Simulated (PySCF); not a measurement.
# C4H7NOSi: what the fields show

Input file:

```
{"job": {"kind": "nmr", "xc": "PBE0", "basis": "pcSseg-1"}, "charge": 0, "multiplicity": 1}
C     -0.099263    -0.514558    -2.886881
C     -0.007230    -0.260230    -1.715469
Si     0.111528     0.139750     0.094424
C      0.010600    -1.433677     1.150976
N      1.603557     0.944441     0.381443
C     -1.436322     1.248106     0.426218
O     -1.363228     2.385974     0.821260
H     -0.175736    -0.738910    -3.912332
H      0.880685    -2.058750     0.978865
H     -0.034579    -1.208523     2.212803
H     -0.868929    -2.018076     0.899555
H      1.726527     1.888525     0.052183
H      2.093972     0.808489     1.249930
H     -2.442259     0.816964     0.224860
```

Launched as:

```sh
OMP_NUM_THREADS=1 python probes_run.py task.json out
```

Geometry: GFN2-xTB.

Level of theory: PySCF 2.14.0, PBE0/pcSseg-1, SCF density, gas phase, non-relativistic.

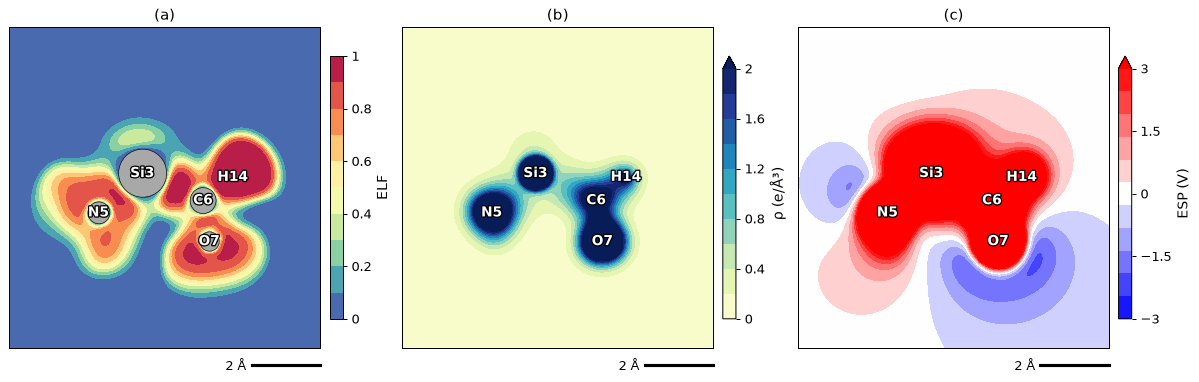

Figure 1. (a) electron localisation function; (b) total electron density; (c) molecular electrostatic potential on the plane of atoms N5, Si3 and C6. Grey discs cover the atomic cores in the ELF map.

Interpret the plot.

The section cuts through Si, N, C, O and H sites. C–O (1.21 Å): ρ at the midpoint is about 3.3 e/Å³; the ELF peaks at about 0.85 between the atoms; a short, multiple covalent bond. Si–N (1.72 Å): ρ at the midpoint is about 1.1 e/Å³; the ELF peaks at about 0.90 between the atoms: a shared but strongly polarised pair. The ELF also peaks beside O7 and N5, away from the bonds: lone-pair regions. In this plane, outside the dense part of the molecule, the potential is most negative (−2.0 V) near O7.

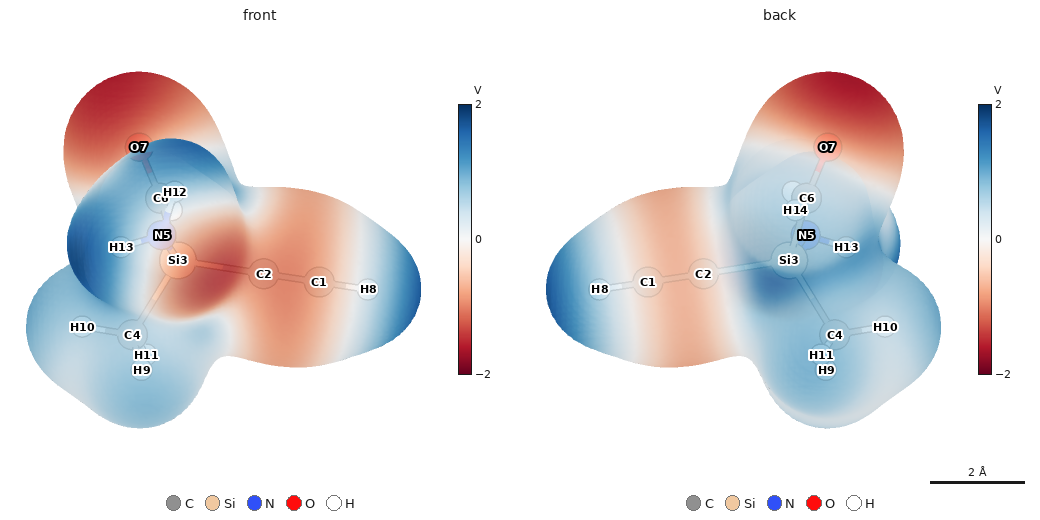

Figure 2. The molecular electrostatic potential painted on the density surface at 0.002 e/bohr³, seen from the front and from behind; red is negative and blue positive.

Which sites attract a positive test charge, and which a negative one?

A positive charge is drawn to the negative regions and a negative charge to the positive ones. The most negative region (about −1.6 V) lies over O7, the most positive (about +1.7 V) over H13. O7 is a likely acceptor of a hydrogen bond.

Timing: the PBE0/pcSseg-1 NMR shielding run behind this (14 atoms in its input) took 98 s of wall time on one thread of Intel Xeon at 2.5 GHz, with a peak memory of 0.74 GiB. The host was shared with other jobs, which can slow a run.
